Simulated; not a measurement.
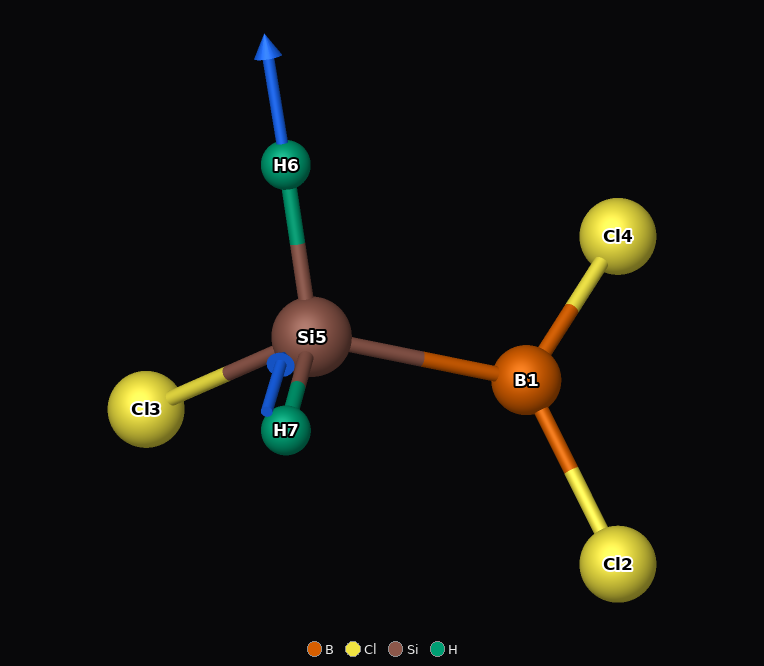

The arrows show one normal mode. Harmonic vibrations computed with RKS PBE0-D4/def2-TZVP at a stationary point of the same level.

Describe the motion.

Answer. Mostly out-of-phase stretching of 2 Si–H bonds.

Estimate its harmonic wavenumber.

Answer. 2247 cm⁻¹; it is mode 15 of 15 counted from the lowest.

Cost: the PBE0-D4/def2-TZVP vibrational analysis behind this (7 atoms in its input) took 47 s of wall time on 8 threads of Arm Neoverse V2. The host was shared, and the program was a development build.
